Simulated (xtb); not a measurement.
## Geometry relaxation of ZnBN2H2F (part 1 of 3)

ZnBN2H2F, multiplicity 3, computed with GFN1-xTB (xtb 6.7.1).

The geometry comes from this level: GFN2-xTB.

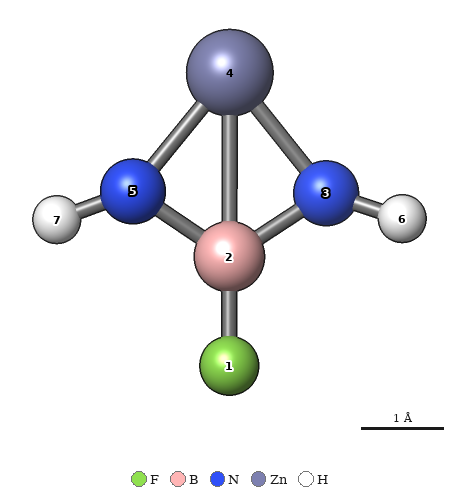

Figure 1. The starting structure (ball-and-stick view, seen on its broad side; atoms are numbered from 1 in the order of the input). Sticks mark near contacts.

Input file (start.xyz)
```
7
start
F     -0.28101     1.07732    -1.44329
B     -0.07513     0.28816    -0.38478
N      1.14436    -0.40282    -0.14415
Zn     0.27285    -1.04260     1.39700
N     -1.05080     0.04942     0.62108
H      1.82744    -0.61954    -0.85176
H     -1.83771     0.65006     0.80590
```

File input.inp
```
$chrg 0
$spin 2
$end
```

Command:
```bash
xtb start.xyz --input input.inp --gfn 1 --opt vtight | tee xtb.out
```

The program's output
```
* xtb version 6.7.1
   ID    Z sym.   atoms
    1    9 F      1
    2    5 B      2
    3    7 N      3, 5
    4   30 Zn     4
    5    1 H      6, 7

           -------------------------------------------------
          |                Calculation Setup                |
           -------------------------------------------------

          program call               : xtb start.xyz --input input.inp --gfn 1 --opt vtight
          coordinate file            : start.xyz
          omp threads                :                     1

           -------------------------------------------------
          |                 G F N 1 - x T B                 |
           -------------------------------------------------

      * Hamiltonian:
        H0-scaling (s, p, d)           1.850000    2.250000    2.000000
        zeta-weighting                 0.000000
      * Dispersion:
        s8                             2.400000
        a1                             0.630000
        a2                             5.000000
        s9                             0.000000
      * Repulsion:
        kExp                           1.500000
        rExp                           1.000000
      * Coulomb:
        alpha                          2.000000
        third order                    atomic
        anisotropic                    false
      * Halogen bond correction:
        rad-scale                      1.300000
        damping                        0.440000

          ...................................................
          :                      SETUP                      :
          :.................................................:
          :  # basis functions                  24          :
          :  # atomic orbitals                  24          :
          :  # shells                           14          :
          :  # electrons                        24          :
          :  # halogen bonds                     0          :
          :  max. iterations                   250          :
          :  Hamiltonian                  GFN1-xTB          :
          :  restarted?                      false          :
          :  GBSA solvation                  false          :
          :  PC potential                    false          :
          :  electronic temp.          300.0000000     K    :
          :  accuracy                    1.0000000          :
          :  -> integral cutoff          0.2500000E+02      :
          :  -> integral neglect         0.1000000E-07      :
          :  -> SCF convergence          0.1000000E-05 Eh   :
          :  -> wf. convergence          0.2000000E-04 e    :
          :  Broyden damping             0.4000000          :
          :  net charge                          0          :
          :  unpaired electrons                  2          :
          ...................................................

 iter      E             dE          RMSdq      gap      omega  full diag
   1    -14.7553074 -0.147553E+02  0.792E+00    3.90       0.0  T
   2    -14.8807973 -0.125490E+00  0.466E+00    4.26       1.0  T
   3    -14.8829043 -0.210695E-02  0.197E+00    4.23       1.0  T
   4    -14.8835595 -0.655214E-03  0.241E-01    4.32       1.0  T
   5    -14.8834440  0.115490E-03  0.151E-01    4.28       1.0  T
   6    -14.8836534 -0.209405E-03  0.171E-02    4.28       2.2  T
   7    -14.8836551 -0.170586E-05  0.576E-03    4.28       6.6  T
   8    -14.8836552 -0.136469E-06  0.129E-03    4.28      29.3  T
   9    -14.8836552 -0.969341E-08  0.527E-05    4.28     716.7  T
  10    -14.8836552 -0.157208E-10  0.333E-05    4.28    1135.9  T

   *** convergence criteria satisfied after 10 iterations ***

         #    Occupation            Energy/Eh            Energy/eV
      -------------------------------------------------------------
         1        2.0000           -0.8077789             -21.9808
       ...           ...                  ...                  ...
         7        2.0000           -0.5206208             -14.1668
         8        2.0000           -0.4797837             -13.0556
         9        2.0000           -0.4559846             -12.4080
        10        2.0000           -0.4363350             -11.8733
        11        2.0000           -0.4222145             -11.4890
        12        1.0000           -0.3902914             -10.6204
        13        1.0000           -0.3045571              -8.2874 (HOMO)
        14                         -0.1472590              -4.0071 (LUMO)
        15                         -0.1228434              -3.3427
        16                         -0.0930828              -2.5329
        17                         -0.0761065              -2.0710
        18                          0.0664945               1.8094
       ...                                ...                  ...
        24                          0.5628347              15.3155
      -------------------------------------------------------------
                  HL-Gap            0.1572981 Eh            4.2803 eV
             Fermi-level           -0.3160805 Eh           -8.6010 eV

 transition dipole moment (au) for excitation:          12          13
     X       Y       Z
   0.0601  -0.2425   0.3266  total (au/Debye):    0.411   1.045
 dE (eV)             :    2.333
 oscillator strength :  0.13666E-01

 SCC (total)                   0 d,  0 h,  0 min,  0.006 sec
 SCC setup                      ...        0 min,  0.000 sec (  1.272%)
 Dispersion                     ...        0 min,  0.000 sec (  0.559%)
 classical contributions        ...        0 min,  0.000 sec (  0.246%)
 integral evaluation            ...        0 min,  0.001 sec ( 18.677%)
 iterations                     ...        0 min,  0.001 sec ( 24.399%)
 molecular gradient             ...        0 min,  0.002 sec ( 31.902%)
 printout                       ...        0 min,  0.001 sec ( 22.803%)

         :::::::::::::::::::::::::::::::::::::::::::::::::::::
         ::                     SUMMARY                     ::
         :::::::::::::::::::::::::::::::::::::::::::::::::::::
         :: total energy             -14.779181154093 Eh    ::
         :: gradient norm              0.098024135240 Eh/a0 ::
         :: HOMO-LUMO gap              4.280299794771 eV    ::
         ::.................................................::
         :: SCC energy               -14.883655248590 Eh    ::
         :: -> electrostatic           0.055137632977 Eh    ::
         :: repulsion energy           0.106409323668 Eh    ::
         :: dispersion energy         -0.001935229171 Eh    ::
         :: halogen bond corr.         0.000000000000 Eh    ::
         :: add. restraining           0.000000000000 Eh    ::
         :: total charge               0.000000000000 e     ::
         :::::::::::::::::::::::::::::::::::::::::::::::::::::

      -----------------------------------------------------------
     |                   =====================                   |
     |                        A N C O P T                        |
     |                   =====================                   |
     |               Approximate Normal Coordinate               |
     |                Rational Function Optimizer                |
      -----------------------------------------------------------
      -----------------------------------------------------------
     |                   =====================                   |
     |                        A N C O P T                        |
     |                   =====================                   |
     |               Approximate Normal Coordinate               |
     |                Rational Function Optimizer                |
      -----------------------------------------------------------

          ...................................................
          :                      SETUP                      :
          :.................................................:
          :   optimization level         verytight          :
          :   max. optcycles                   200          :
          :   ANC micro-cycles                  20          :
          :   degrees of freedom                15          :
          :.................................................:
          :   RF solver                   davidson          :
          :   write xtbopt.log                true          :
          :   linear?                        false          :
          :   energy convergence         0.1000000E-06 Eh   :
          :   grad. convergence          0.2000000E-03 Eh/α :
          :   maxmium RF displ.          1.0000000          :
          :   Hlow (freq-cutoff)         0.1000000E-01      :
          :   Hmax (freq-cutoff)         5.0000000          :
          :   S6 in model hess.         20.0000000          :
          ...................................................

generating ANC from exact Hessian ...
Using Lindh-Hessian (1995)
 Shifting diagonal of input Hessian by    0.0000000000000000
 Lowest  eigenvalues of input Hessian
    0.000000    0.000000    0.000000    0.000000    0.000000    0.000000
    0.010401    0.044700    0.096999    0.099283    0.111966    0.151960
    0.166961    0.287610    0.463849    0.515136    0.781699    1.046526
 Highest eigenvalues
    0.515136    0.781699    1.046526    1.448126    1.729758    1.879656

........................................................................
.............................. CYCLE    1 ..............................
........................................................................

 iter      E             dE          RMSdq      gap      omega  full diag
   1    -14.8836552 -0.148837E+02  0.111E-06    4.28       0.0  T
   2    -14.8836552  0.355271E-14  0.271E-07    4.28  100000.0  T
   3    -14.8836552 -0.532907E-14  0.399E-07    4.28   94744.7  T
     SCC iter.                  ...        0 min,  0.001 sec
     gradient                   ...        0 min,  0.002 sec
 * total energy  :   -14.7791812 Eh     change       -0.2652101E-11 Eh
   gradient norm :     0.0980241 Eh/α   predicted     0.0000000E+00 (-100.00%)
   displ. norm   :     0.3170834 α      lambda       -0.2251085E-01
   maximum displ.:     0.2228257 α      in ANC's #5, #7, #4, ...

........................................................................
.............................. CYCLE    2 ..............................
........................................................................

 iter      E             dE          RMSdq      gap      omega  full diag
   1    -14.8958405 -0.148958E+02  0.221E-01    4.85       0.0  T
   2    -14.8959302 -0.897235E-04  0.980E-02    4.87       1.0  T
   3    -14.8959308 -0.581347E-06  0.476E-02    4.87       1.0  T
   4    -14.8959227  0.808972E-05  0.321E-02    4.87       1.2  T
   5    -14.8959318 -0.908367E-05  0.510E-03    4.87       7.4  T
   6    -14.8959320 -0.225873E-06  0.238E-04    4.87     159.1  T
   7    -14.8959320 -0.288740E-09  0.537E-05    4.87     704.0  T
   8    -14.8959320 -0.755840E-11  0.438E-07    4.87   86200.4  T
     SCC iter.                  ...        0 min,  0.001 sec
     gradient                   ...        0 min,  0.002 sec
 * total energy  :   -14.7976148 Eh     change       -0.1843366E-01 Eh
   gradient norm :     0.0697100 Eh/α   predicted    -0.1238706E-01 ( -32.80%)
   displ. norm   :     0.4377600 α      lambda       -0.2198627E-01
   maximum displ.:     0.2506203 α      in ANC's #5, #4, #7, ...

........................................................................
.............................. CYCLE    3 ..............................
........................................................................

 iter      E             dE          RMSdq      gap      omega  full diag
   1    -14.9028539 -0.149029E+02  0.281E-01    5.40       0.0  T
   2    -14.9029520 -0.980488E-04  0.142E-01    5.40       1.0  T
   3    -14.9029530 -0.105997E-05  0.584E-02    5.40       1.0  T
   4    -14.9029476  0.546083E-05  0.273E-02    5.40       1.4  T
   5    -14.9029539 -0.627086E-05  0.832E-03    5.40       4.5  T
   6    -14.9029545 -0.639739E-06  0.124E-04    5.40     305.9  T
   7    -14.9029545 -0.259686E-10  0.415E-05    5.40     910.8  T
     SCC iter.                  ...        0 min,  0.001 sec
     gradient                   ...        0 min,  0.002 sec
 * total energy  :   -14.8120335 Eh     change       -0.1441867E-01 Eh
   gradient norm :     0.0487130 Eh/α   predicted    -0.1309980E-01 (  -9.15%)
   displ. norm   :     0.2281681 α      lambda       -0.6333557E-02
   maximum displ.:     0.1445105 α      in ANC's #4, #9, #7, ...

........................................................................
.............................. CYCLE    4 ..............................
........................................................................
```

The xtb run behind this (7 atoms in its input) took 0.09 s of wall time on one thread of Intel Xeon Platinum 8488C (Sapphire Rapids). The host was shared, so the time is rough.
